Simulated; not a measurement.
# TiO2 monolayer (2H): a soft mode frozen in, part 2 of 3

Wanted: the energy along a soft mode of TiO2 monolayer (2H) and the structure at the end.

DFT LDA, scalar-relativistic, plane waves, PAW.

So far, highest frequency on the path or at a solved wavevector (cm⁻¹): step 2 (phonons on a q mesh) 748. Also lowest frequency on the path (cm⁻¹): step 2 -307.

## 4. The mode frozen in, largest atomic shift 0.22 Å

The atoms are moved along the unstable eigenvector, the largest shift by 0.22 Å, with the cell fixed.

File input.yaml:

```yaml
crystal:
  lattice:
    - [2.8240035933, 0.0, 0.0]
    - [-1.4120017967, 2.4456588521, 0.0]
    - [0.0, 0.0, 28.7]
  atoms:
    - { symbol: Ti, position: [0.3333333333, 0.6666666667, 0.3484320557] }
    - { symbol: O, position: [0.7445702503, 0.4112369169, 0.3871158937] }
    - { symbol: O, position: [0.5887630831, 0.2554297497, 0.3097482178] }
  periodic: [true, true, false]
kpoints:
  mp_grid: { grid: [12, 12, 1] }
hamiltonian:
  xc: lda
scf:
  occupations: { method: gaussian, width: 0.02 }
output:
  forces: true
  stress: true
  eigenvalues: true
```

On the command line:

```bash
> dft run input.yaml --threads 8 --pin off --max-ram 14336MiB --backend cpu --events-out ev --progress --plain --runs-dir out
```

Numbers of over 12 decimals in the logs are rounded to 6 here.

The log of the run:

```text
[...]
Crystal: 3 atoms, lattice volume = 198.218 Å³
Basis set: ecut = 420 eV, 3899 PW (Γ)
Bands: 16, of which v1, the nominal top of the filled ones, is band 12 counted from 1 (11 counted from 0)
Symmetry: 2 space group operations
[...]
k-points: 43 of 144 (time reversal used)
[...]
--- Band table (eV; the first three rows and the last of 43) ---
  k-point 0: bands = [... 8 lower, -11.8102, -10.3757, -10.3695, -9.1270, -5.3438, -4.8350, -4.7554, -3.4238]
  k-point 1: bands = [... 8 lower, -11.7522, -10.5855, -10.4416, -9.0768, -5.5783, -4.8432, -4.5714, -3.4328]
  k-point 2: bands = [... 8 lower, -11.6003, -10.9932, -10.6318, -9.0485, -6.0474, -4.8462, -4.2757, -3.4222]
  k-point 42: bands = [... 8 lower, -12.2568, -11.2962, -10.2496, -9.0975, -6.6805, -4.3676, -4.2856, -3.2060]
[key lines of the parts left out:]
SCF converged after 8 iterations
Free energy (F): -3563.370057 eV
Fermi energy:    -7.955368 eV
P = ½ c Tr σ = 3.4190 N/m
```

Wall time 1.4 s (8 threads of Intel Xeon 6975P-C (Granite Rapids), shared host); peak memory 0.57 GiB; 7.2 s of CPU time.

This step gave:

- gap on the k-mesh: 2.003 eV
- energy from the undistorted cell: -35.41 meV/atom

The energy, extrapolated to zero smearing, is -35.41 meV/atom against the undistorted cell.

## 5. Energy along the mode, all amplitudes (two of the runs are shown above)

An imaginary frequency means negative curvature, so the energy should fall and then rise again as anharmonic terms take over.

Numbers from this step:

- depth at the lowest point sampled: 35.41 meV/atom
- largest atomic shift at that point: 0.22 Å

Table of energy from the parent by largest atomic shift:

| largest atomic shift (Å) | energy from the parent (meV/atom) |
| --- | --- |
| 0.000 | 0 |
| 0.040 | -2.87 |
| 0.080 | -10.3 |
| 0.140 | -24.5 |
| 0.220 | -35.4 |
| 0.320 | -15.3 |
| 0.450 | 94.4 |

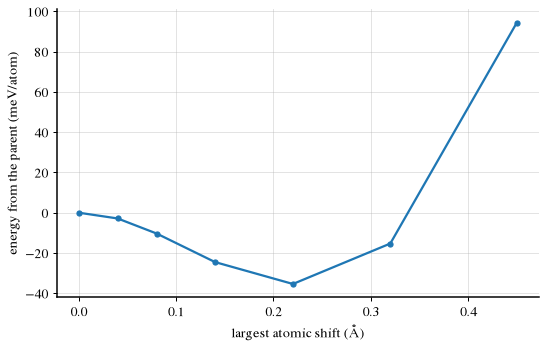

Energy from the parent, plotted against largest atomic shift.

Displacement at unit largest shift by atom:

| atom | x (Å) | y (Å) | z (Å) | size |
| --- | --- | --- | --- | --- |
| Ti1 | 0.000 | 0.000 | 0.000 | 0.000 |
| O2 | 0.500 | 0.866 | 0.000 | 1.000 |
| O3 | -0.500 | -0.866 | 0.000 | 1.000 |

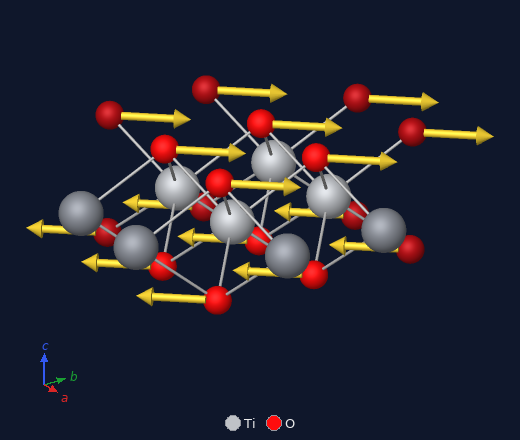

Displacement at unit largest shift as arrows, the longest 1.000 Å. 2×2×1 cells are drawn. Some periodic images of atoms are drawn too.

The lowest of the steps tried is at 0.22 Å, 35.4 meV/atom below the parent; the bottom of the well need not coincide with a step.

## 6. Relaxation from the frozen mode

Starting from the lowest point found, all atoms and the cell are let go, so that strain and other modes of the same symmetry can join in.

input.yaml, as its differences from that of step 4:

```diff
@@ -15,3 +15,3 @@
 scf:
-  occupations: { method: gaussian, width: 0.02 }
+  occupations: { method: fixed }
 output:
@@ -20 +20,10 @@
   eigenvalues: true
+  write_density: true
+  write_potential: true
+  elf: true
+  volumetric_format: npy
+relax:
+  adjacent_minimum: "off"
+  f_tol: 0.002
+  max_steps: 120
+  cell: { stress_2d_tol: 0.005 }
```

The log of the run:

```text
[...]
Crystal: 3 atoms, lattice volume = 198.218 Å³
Basis set: ecut = 420 eV, 3899 PW (Γ)
Bands: 16, of which v1, the nominal top of the filled ones, is band 12 counted from 1 (11 counted from 0)
Symmetry: 2 space group operations
[...]
k-points: 43 of 144 (time reversal used)
[...]
SCF iter   1: F=—  HF=-3563.405807 eV  |F-HF|=—  |Δ(HF+E_count)|=         —  Δρ=1.08e-2  dr2=2.00e-1  ethr=1.77e-3  ⟨swp⟩=7.6  Hψ=4531  notcnv=0  defer=83
[...]
SCF iter  10: F=-3563.370057 eV  HF=-3563.370057 eV  |F-HF|=2.18e-11  |Δ(HF+E_count)|=  4.64e-11  Δρ=1.42e-7  dr2=1.87e-11  ethr=1.12e-12  ⟨swp⟩=8.6  Hψ=4851  notcnv=0
SCF 1 converged in 10 iterations: F = -3563.370057 eV  dr2 = 1.87e-11
[...]
relax step   1: F+E_penalty+E_count = -3563.37005696 eV  Δ(F+E_penalty+E_count) = +0.000e0 eV  max|allowed force component| = 6.470e-1 eV/Å  Δτ_max = 0.0000 Å  P = +3.418 N/m  Ω = 198.218 Å³  fix = [c, alpha, beta]  reactions: c +0.000 N/m; alpha +0.000, beta +0.000 N/m/rad  (10 SCF iters, dr2 threshold 1.00e-7 eV, accepted)
Crystal: 3 atoms, lattice volume = 204.423 Å³
Basis set: ecut = 420 eV, 3999 PW (Γ)
[...]
iter 1 solved again at ethr=3.81e-5 eV; its pass at ethr=3.10e-3 eV (dr2=9.14e-3 eV) is discarded
[...]
SCF iter   8: F=-3563.397680 eV  HF=-3563.397680 eV  |F-HF|=5.60e-10  |Δ(HF+E_count)|=   2.91e-9  Δρ=8.33e-7  dr2=6.84e-10  ethr=6.01e-11  ⟨swp⟩=10.0  Hψ=5361  notcnv=0
SCF 2 converged in 8 iterations: F = -3563.397680 eV  dr2 = 6.84e-10
relax step   2: F+E_penalty+E_count = -3563.39767993 eV  Δ(F+E_penalty+E_count) = -2.762e-2 eV  max|allowed force component| = 3.590e-1 eV/Å  Δτ_max = 0.0292 Å  P = +0.119 N/m  Ω = 204.423 Å³  energy of the carried Pulay correction = -6.161e-3 eV  fix = [c, alpha, beta]  reactions: c -0.000 N/m; alpha -0.000, beta -0.000 N/m/rad  (8 SCF iters, dr2 threshold 3.00e-7 eV, accepted)
Crystal: 3 atoms, lattice volume = 205.353 Å³
Basis set: ecut = 420 eV, 4023 PW (Γ)
[...]
SCF iter   9: F=-3563.417774 eV  HF=-3563.417774 eV  |F-HF|=6.53e-10  |Δ(HF+E_count)|=   2.83e-9  Δρ=6.14e-7  dr2=7.20e-10  ethr=6.99e-11  ⟨swp⟩=10.2  Hψ=5345  notcnv=0
SCF 3 converged in 9 iterations: F = -3563.417774 eV  dr2 = 7.20e-10
relax step   3: F+E_penalty+E_count = -3563.41777376 eV  Δ(F+E_penalty+E_count) = -2.009e-2 eV  max|allowed force component| = 2.876e-1 eV/Å  Δτ_max = 0.0248 Å  P = -0.208 N/m  Ω = 205.353 Å³  energy of the carried Pulay correction = -7.068e-3 eV  fix = [c, alpha, beta]  reactions: c -0.000 N/m; alpha +0.000, beta +0.000 N/m/rad  (9 SCF iters, dr2 threshold 3.00e-7 eV, accepted)
[... from here on, the SCF cycles and remarks between the steps are left out ...]
relax step   4: F+E_penalty+E_count = -3563.47104143 eV  Δ(F+E_penalty+E_count) = -5.327e-2 eV  max|allowed force component| = 1.560e-1 eV/Å  Δτ_max = 0.1386 Å  P = +1.576 N/m  Ω = 209.409 Å³  energy of the carried Pulay correction = -1.098e-2 eV  fix = [c, alpha, beta]  reactions: c +0.000 N/m; alpha -0.000, beta -0.000 N/m/rad  (9 SCF iters, dr2 threshold 3.00e-7 eV, accepted)
relax step   5: F+E_penalty+E_count = -3563.49883825 eV  Δ(F+E_penalty+E_count) = -2.780e-2 eV  max|allowed force component| = 2.347e-1 eV/Å  Δτ_max = 0.1087 Å  P = +0.388 N/m  Ω = 217.263 Å³  energy of the carried Pulay correction = -1.833e-2 eV  fix = [c, alpha, beta]  reactions: c -0.000 N/m; alpha +0.000, beta +0.000 N/m/rad  (9 SCF iters, dr2 threshold 3.00e-7 eV, accepted)
relax step   6: F+E_penalty+E_count = -3563.54909871 eV  Δ(F+E_penalty+E_count) = -5.026e-2 eV  max|allowed force component| = 5.359e-1 eV/Å  Δτ_max = 0.1984 Å  P = -0.872 N/m  Ω = 229.562 Å³  energy of the carried Pulay correction = -2.930e-2 eV  fix = [c, alpha, beta]  reactions: c -0.000 N/m; alpha -0.000, beta -0.000 N/m/rad  (8 SCF iters, dr2 threshold 3.00e-7 eV, accepted)
relax step   7: F+E_penalty+E_count = -3563.59902815 eV  Δ(F+E_penalty+E_count) = -4.993e-2 eV  max|allowed force component| = 1.771e-1 eV/Å  Δτ_max = 0.0654 Å  P = +0.769 N/m  Ω = 232.274 Å³  energy of the carried Pulay correction = -3.164e-2 eV  fix = [c, alpha, beta]  reactions: c +0.000 N/m; alpha +0.000, beta +0.000 N/m/rad  (9 SCF iters, dr2 threshold 3.00e-7 eV, accepted)
relax step   8: F+E_penalty+E_count = -3563.60437331 eV  Δ(F+E_penalty+E_count) = -5.345e-3 eV  max|allowed force component| = 6.203e-3 eV/Å  Δτ_max = 0.0249 Å  P = -0.054 N/m  Ω = 233.059 Å³  energy of the carried Pulay correction = -3.231e-2 eV  fix = [c, alpha, beta]  reactions: c -0.000 N/m; alpha -0.000, beta -0.000 N/m/rad  (7 SCF iters, dr2 threshold 3.00e-7 eV, accepted)
relax step   9: F+E_penalty+E_count = -3563.60457361 eV  Δ(F+E_penalty+E_count) = -2.003e-4 eV  max|allowed force component| = 8.945e-4 eV/Å  Δτ_max = 0.0025 Å  P = +0.003 N/m  Ω = 232.868 Å³  energy of the carried Pulay correction = -3.215e-2 eV  fix = [c, alpha, beta]  reactions: c +0.000 N/m; alpha +0.000, beta +0.000 N/m/rad  (7 SCF iters, dr2 threshold 8.29e-9 eV, accepted)
relax step  10: F+E_penalty+E_count = -3563.60457604 eV  Δ(F+E_penalty+E_count) = -2.435e-6 eV  max|allowed force component| = 1.451e-5 eV/Å  Δτ_max = 0.0001 Å  P = -0.000 N/m  Ω = 232.865 Å³  energy of the carried Pulay correction = -3.214e-2 eV  fix = [c, alpha, beta]  reactions: c +0.000 N/m; alpha +0.000, beta +0.000 N/m/rad  (6 SCF iters, dr2 threshold 5.33e-11 eV, accepted)
relax step  11: F+E_penalty+E_count = -3563.73319680 eV  Δ(F+E_penalty+E_count) = -1.286e-1 eV  max|allowed force component| = 8.880e-3 eV/Å  Δτ_max = 0.0000 Å  P = +2.471 N/m  Ω = 232.865 Å³  fix = [c, alpha, beta]  reactions: c +0.000 N/m; alpha -0.000, beta -0.000 N/m/rad  stress off target by 3.79e0 N/m on what of the cell is left free  SCF on the basis re-selected at this cell (its energy is not comparable with the rows above)  (10 SCF iters)
relax step  12: F+E_penalty+E_count = -3563.79383354 eV  Δ(F+E_penalty+E_count) = -6.064e-2 eV  max|allowed force component| = 2.309e-3 eV/Å  Δτ_max = 0.0215 Å  P = +1.605 N/m  Ω = 241.662 Å³  energy of the carried Pulay correction = -9.265e-3 eV  fix = [c, alpha, beta]  reactions: c +0.000 N/m; alpha -0.000, beta -0.000 N/m/rad  (8 SCF iters, dr2 threshold 3.00e-7 eV, accepted)
[...]
relax step  27: F+E_penalty+E_count = -3564.09842979 eV  Δ(F+E_penalty+E_count) = -1.454e-2 eV  max|allowed force component| = 9.863e-2 eV/Å  Δτ_max = 0.0107 Å  P = -0.324 N/m  Ω = 280.000 Å³  energy of the carried Pulay correction = -4.192e-3 eV  fix = [c, alpha, beta]  reactions: c -0.000 N/m; alpha +0.000, beta +0.000 N/m/rad  (8 SCF iters, dr2 threshold 3.00e-7 eV, accepted)
relax step  28: F+E_penalty+E_count = -3564.10114737 eV  Δ(F+E_penalty+E_count) = -2.718e-3 eV  max|allowed force component| = 1.646e-2 eV/Å  Δτ_max = 0.0069 Å  P = -0.160 N/m  Ω = 280.765 Å³  energy of the carried Pulay correction = -4.877e-3 eV  fix = [c, alpha, beta]  reactions: c -0.000 N/m; alpha -0.000, beta -0.000 N/m/rad  (8 SCF iters, dr2 threshold 3.00e-7 eV, accepted)
relax step  29: F+E_penalty+E_count = -3564.10170179 eV  Δ(F+E_penalty+E_count) = -5.544e-4 eV  max|allowed force component| = 3.110e-3 eV/Å  Δτ_max = 0.0007 Å  P = -0.011 N/m  Ω = 280.243 Å³  energy of the carried Pulay correction = -4.419e-3 eV  fix = [c, alpha, beta]  reactions: c -0.000 N/m; alpha -0.000, beta -0.000 N/m/rad  (5 SCF iters, dr2 threshold 5.30e-8 eV, accepted)
relax step  30: F+E_penalty+E_count = -3564.10180930 eV  Δ(F+E_penalty+E_count) = -1.075e-4 eV  max|allowed force component| = 1.319e-4 eV/Å  Δτ_max = 0.0006 Å  P = -0.000 N/m  Ω = 280.124 Å³  energy of the carried Pulay correction = -4.316e-3 eV  fix = [c, alpha, beta]  reactions: c -0.000 N/m; alpha -0.000, beta -0.000 N/m/rad  (6 SCF iters, dr2 threshold 6.05e-10 eV, accepted)
relax step  31: F+E_penalty+E_count = -3564.11117250 eV  Δ(F+E_penalty+E_count) = -9.363e-3 eV  max|allowed force component| = 8.525e-4 eV/Å  Δτ_max = 0.0000 Å  P = +0.112 N/m  Ω = 280.124 Å³  fix = [c, alpha, beta]  reactions: c -0.000 N/m; alpha -0.000, beta -0.000 N/m/rad  stress off target by 3.24e-1 N/m on what of the cell is left free  SCF on the basis re-selected at this cell (its energy is not comparable with the rows above)  (9 SCF iters)
relax step  32: F+E_penalty+E_count = -3564.11210035 eV  Δ(F+E_penalty+E_count) = -9.278e-4 eV  max|allowed force component| = 7.972e-3 eV/Å  Δτ_max = 0.0025 Å  P = +0.044 N/m  Ω = 280.781 Å³  energy of the carried Pulay correction = -4.973e-4 eV  fix = [c, alpha, beta]  reactions: c +0.000 N/m; alpha -0.000, beta -0.000 N/m/rad  (6 SCF iters, dr2 threshold 1.76e-7 eV, accepted)
relax step  33: F+E_penalty+E_count = -3564.11203472 eV  Δ(F+E_penalty+E_count) = +6.563e-5 eV  max|allowed force component| = 1.139e-3 eV/Å  Δτ_max = 0.0001 Å  P = -0.003 N/m  Ω = 280.914 Å³  energy of the carried Pulay correction = -5.984e-4 eV  fix = [c, alpha, beta]  reactions: c -0.000 N/m; alpha -0.000, beta -0.000 N/m/rad  (6 SCF iters, dr2 threshold 9.50e-9 eV, accepted)
relax step  34: F+E_penalty+E_count = -3564.11287816 eV  Δ(F+E_penalty+E_count) = -8.434e-4 eV  max|allowed force component| = 1.139e-3 eV/Å  Δτ_max = 0.0000 Å  P = +0.006 N/m  Ω = 280.914 Å³  fix = [c, alpha, beta]  reactions: c -0.000 N/m; alpha -0.000, beta -0.000 N/m/rad  stress off target by 4.99e-2 N/m on what of the cell is left free  SCF on the basis re-selected at this cell (its energy is not comparable with the rows above)  (7 SCF iters)
relax step  35: F+E_penalty+E_count = -3564.11290663 eV  Δ(F+E_penalty+E_count) = -2.847e-5 eV  max|allowed force component| = 4.562e-4 eV/Å  Δτ_max = 0.0002 Å  P = +0.002 N/m  Ω = 280.954 Å³  energy of the carried Pulay correction = -2.890e-5 eV  fix = [c, alpha, beta]  reactions: c +0.000 N/m; alpha -0.000, beta -0.000 N/m/rad  (6 SCF iters, dr2 threshold 4.16e-9 eV, accepted)
relax step  36: F+E_penalty+E_count = -3564.11290458 eV  Δ(F+E_penalty+E_count) = +2.052e-6 eV  max|allowed force component| = 4.456e-4 eV/Å  Δτ_max = 0.0000 Å  P = +0.002 N/m  Ω = 280.954 Å³  fix = [c, alpha, beta]  reactions: c -0.000 N/m; alpha +0.000, beta +0.000 N/m/rad  stress off target by 1.05e-2 N/m on what of the cell is left free  SCF on the basis re-selected at this cell (its energy is not comparable with the rows above)  (7 SCF iters)
relax step  37: F+E_penalty+E_count = -3564.11290337 eV  Δ(F+E_penalty+E_count) = +1.212e-6 eV  max|allowed force component| = 1.006e-4 eV/Å  Δτ_max = 0.0001 Å  P = -0.000 N/m  Ω = 280.959 Å³  energy of the carried Pulay correction = -3.512e-6 eV  fix = [c, alpha, beta]  reactions: c -0.000 N/m; alpha -0.000, beta -0.000 N/m/rad  (6 SCF iters, dr2 threshold 1.85e-10 eV, accepted)
[...]
SCF iter   1: F=—  HF=-3564.112767 eV  |F-HF|=—  |Δ(HF+E_count)|=         —  Δρ=7.63e-6  dr2=4.42e-9  ethr=1.75e-7  ⟨swp⟩=5.3  Hψ=6527  notcnv=0  defer=86
eigensolver tolerance schedule: the retry pair's looser diagonalisation over-reported the residual by 9482.30 of it (diagonalisation noise at 1.15 of the residual, at the tolerance the schedule requests for it); recorded, not acted on — ethr = c·dr2/N_el stays at c = 1.0e-1
SCF iter   2: F=—  HF=-3564.112884 eV  |F-HF|=—  |Δ(HF+E_count)|=   1.17e-4  Δρ=3.81e-6  dr2=1.10e-9  ethr=1.84e-11  ⟨swp⟩=5.0  Hψ=2202  notcnv=0  defer=86
[...]
SCF iter   7: F=-3564.112918 eV  HF=-3564.112918 eV  |F-HF|=1.55e-11  |Δ(HF+E_count)|=  5.05e-10  Δρ=3.26e-9  dr2=1.29e-14  ethr=1.00e-12  ⟨swp⟩=15.0  Hψ=4474  notcnv=0
SCF 38 converged in 7 iterations: F = -3564.112918 eV  dr2 = 1.29e-14
relax step  38: F+E_penalty+E_count = -3564.11291779 eV  Δ(F+E_penalty+E_count) = -1.443e-5 eV  max|allowed force component| = 1.030e-4 eV/Å  Δτ_max = 0.0000 Å  P = -0.000 N/m  Ω = 280.959 Å³  fix = [c, alpha, beta]  reactions: c -0.000 N/m; alpha -0.000, beta -0.000 N/m/rad  stress off target by 2.05e-3 N/m on what of the cell is left free  SCF on the basis re-selected at this cell (its energy is not comparable with the rows above)  (7 SCF iters)
[...]
WARN: The output density's exchange-correlation potential varies sharply where the density is thin. Do not read a vacuum level from v_tot or v_xc, or from such a field of the output density. On a cell that repeats whose density bears no net charge and no dipole along the vacuum's axis use v_es (v_loc + v_h of the components); under efield.dipole_correction with no amplitude use v_es + v_field, which holds any externa [...]
SCF converged after 7 iterations
Free energy (F): -3564.112918 eV
[...]
Internal energy: -3564.112918 eV  (E = F + TS)
E sigma→0 (E₀):  -3564.112918 eV
Fermi energy:    -8.534827 eV
[...]
--- Forces (eV/Å), atoms counted from 1 ---
  atom   1  Ti     0.00002930    -0.00001692    -0.00000000
  atom   2  O      0.00005411     0.00009805    -0.00002804
  atom   3  O     -0.00005786    -0.00009588     0.00002804
  max |Σ_I F_I| component: 2.56e-5 eV/Å
--- 2D stress c σ (N/m, compression-positive) ---
       -0.001193       0.001478       0.000000
        0.001478       0.000514      -0.000000
        0.000000      -0.000000       0.000000
  P = ½ c Tr σ = -0.0003 N/m
--- Band table (eV; the first three rows and the last of 43) ---
  k-point 0: bands = [... 8 lower, -11.0739, -11.0117, -8.5357, -8.5348, -4.4005, -3.1712, -2.0227, -1.2967]
  k-point 1: bands = [... 8 lower, -10.9984, -10.8355, -8.6466, -8.6081, -4.3209, -3.2158, -1.8731, -1.3105]
  k-point 2: bands = [... 8 lower, -10.9255, -10.5096, -8.9317, -8.7967, -4.1094, -3.4041, -1.5342, -1.4816]
  k-point 42: bands = [... 8 lower, -10.5746, -8.8209, -8.7750, -8.7747, -4.9618, -4.9613, -4.4830, -2.3202]
--- Relaxed structure (31 steps of the walk, 30 accepted, 7 SCFs on fresh bases) ---
  F+E_penalty+E_count = -3564.11291779 eV   max|allowed force component| = 1.030e-4 eV/Å   (the final SCF, on the basis selected at the relaxed cell)
  cell:  # Å, volume = 280.9587 Å³
    - [3.022289, 0.809487, 0]
    - [-0.810109, 3.022123, 0]
    - [0, 0, 28.7]
  atoms:
    - { symbol: Ti, position: [0.388886, 0.611114, 0.348432] }
    - { symbol: O, position: [0.888885, 0.611104, 0.379981] }
    - { symbol: O, position: [0.388896, 0.111115, 0.316883] }
```

Wall time 1.7 min (8 threads); peak memory 0.79 GiB.

Relaxation path (22 of 38):

| step | energy less that of the first step (eV) | largest force component (eV/Å) | volume (Å³) |
| --- | --- | --- | --- |
| 1 | 0.0000 | 0.6470 | 198.22 |
| 3 | -0.0477 | 0.2876 | 205.35 |
| 5 | -0.1288 | 0.2347 | 217.26 |
| 6 | -0.1790 | 0.5359 | 229.56 |
| 8 | -0.2343 | 0.0062 | 233.06 |
| 10 | -0.2345 | 0.0000 | 232.86 |
| 12 | -0.4238 | 0.0023 | 241.66 |
| 13 | -0.4613 | 0.0375 | 249.80 |
| 15 | -0.4800 | 0.0128 | 258.65 |
| 17 | -0.4794 | 0.0004 | 259.14 |
| 19 | -0.6254 | 0.0213 | 264.96 |
| 20 | -0.6537 | 0.0236 | 270.88 |
| 22 | -0.6645 | 0.0516 | 274.63 |
| 24 | -0.6644 | 0.0005 | 274.82 |
| 26* | -0.7138 | 0.0029 | 274.82 |
| 27 | -0.7284 | 0.0986 | 280.00 |
| 29 | -0.7316 | 0.0031 | 280.24 |
| 31* | -0.7411 | 0.0009 | 280.12 |
| 33 | -0.7420 | 0.0011 | 280.91 |
| 34* | -0.7428 | 0.0011 | 280.91 |
| 36* | -0.7428 | 0.0004 | 280.95 |
| 38* | -0.7429 | 0.0001 | 280.96 |

Relaxation steps marked * repeat the geometry before them on a plane-wave basis chosen anew for their cell, so energy and pressure can jump there. Other such steps can lie between the rows shown. Relaxation step 22 was tried and not accepted.

Forces are held to the 2 operations that the run works with; a distortion that breaks them can't arise in this run.

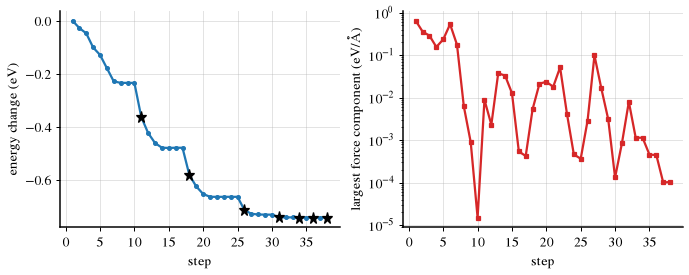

Energy and largest force along the relaxation. Stars mark steps on a basis chosen anew.

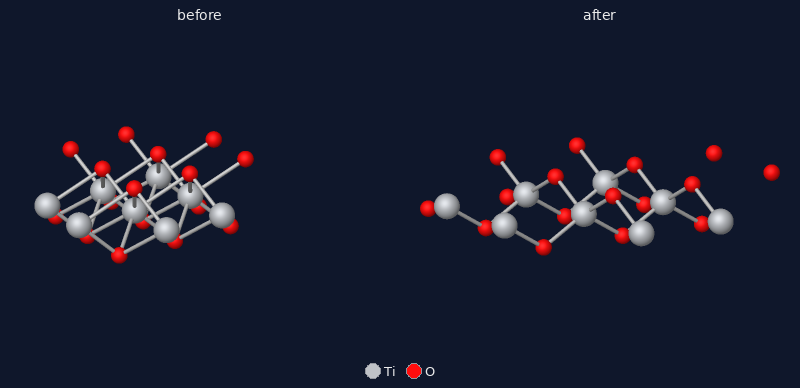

Before and after, at one scale. Bonds to atoms that aren't drawn are left out.

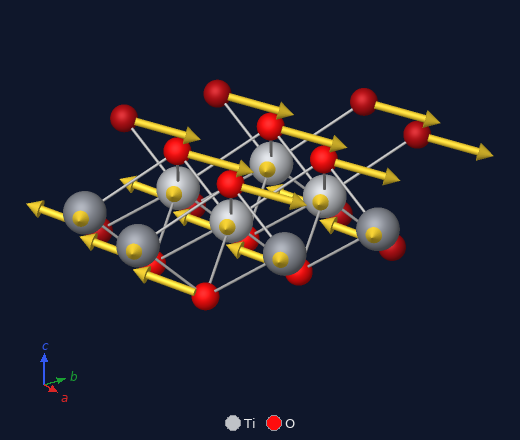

Displacements in the relaxation, exaggerated, measured against the changing cell; the longest in the cell stands for 0.80 Å. 2×2×1 cells are drawn. Some periodic images of atoms are drawn too.

| cell as run | before | after | change |
| --- | --- | --- | --- |
| a (Å) | 2.824 | 3.129 | +10.8 % |
| b (Å) | 2.824 | 3.129 | +10.8 % |
| γ (°) | 120.00 | 90.01 | -25.0 % |

The atoms that moved most (Å, along periodic axes as changes of fractional coordinates times the final cell, across vacuum about the mean position):

| atom | dx | dy | dz | length |
| --- | --- | --- | --- | --- |
| O2 | 0.274 | 0.721 | -0.205 | 0.798 |
| O3 | -0.487 | -0.598 | 0.205 | 0.798 |
| Ti1 | 0.213 | -0.123 | 0.000 | 0.246 |

Final coordinates:

```xyz
3
Lattice="3.0223 0.8095 0.0000 -0.8101 3.0221 0.0000 0.0000 0.0000 28.7000" Properties=species:S:1:pos:R:3
Ti    0.6803    2.1617   10.0000
O     2.1914    2.5664   10.9055
O     1.0853    0.6506    9.0945
```

Numbers from this step:

```
gap on the k-mesh : 3.573 eV
area per atom     : 3.263 Å²
```

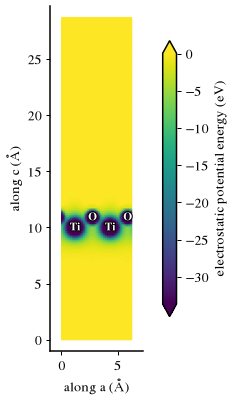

Electrostatic potential energy in the ac plane at fractional y = 0.611, with atoms of Ti and O within 0.2 Å of it. With pseudopotentials it is smooth inside the atoms' cores, unlike the true potential.

[end of part 2 of 3]

[Logs are printed without paths, hosts, clocks, repeated set-up lines and the standing remarks that a program may print on its own settings, such as how far it seeks lower states.]

[Hosts, paths, dates, database ids (printed as entryN), source tags and the programs' standing remarks are cut or masked in the printed files.]
